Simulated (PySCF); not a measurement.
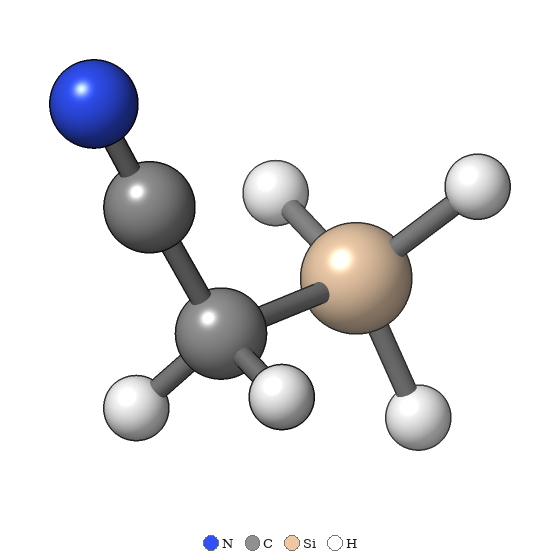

Geometry used (C₂H₅NSi, SMILES N#CC[SiH3]).

Simulated rotational absorption lines between 18 and 26 GHz at 2 K: rigid rotor with the equilibrium constants and dipole of one optimised conformer (PBE0-D3(BJ)/def2-SVP, PySCF 2.14.0), commonest isotopes; no centrifugal distortion, hyperfine structure, internal rotation or nuclear-spin weights; lines within 1 MHz of each other are summed. Lines of different type are drawn apart.

What are the rotational constants, and what kind of rotor is it?

Answer. Rotational constants A, B, C = 18.88, 2.965, 2.688 GHz; Ray's κ = −0.97, a near-prolate asymmetric top.

Which dipole components drive the lines?

Answer.
|μa|, |μb|, |μc| = 3.28, 1.97, 0.00 D; a-type lines carry 86 % of the intensity in this range.

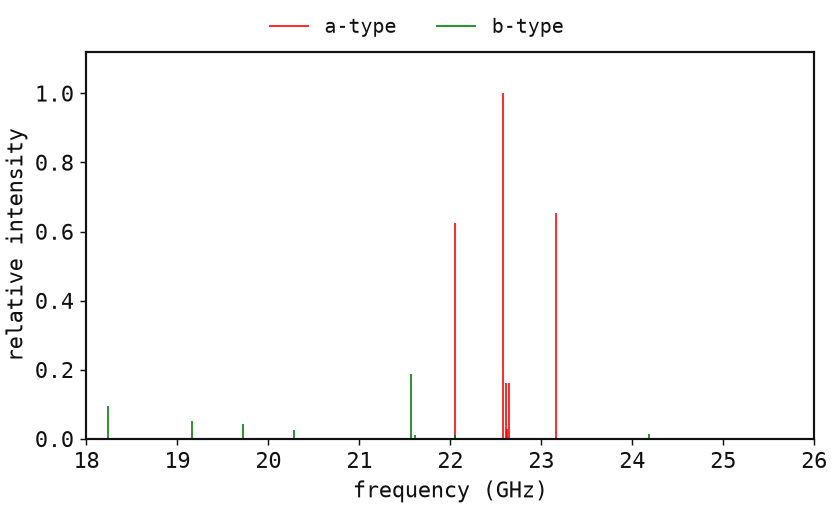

Known limits of this run: coarse grid, loose stop and no frequency check, small forces are noise and the end may be a saddle.

Timing: the PBE0-D3(BJ)/def2-SVP geometry optimisation behind this (9 atoms in its input) took 9.3 s (wall time) on one thread of Arm Neoverse V2, with a peak memory of 0.36 GiB. The host was shared, so the time is rough.
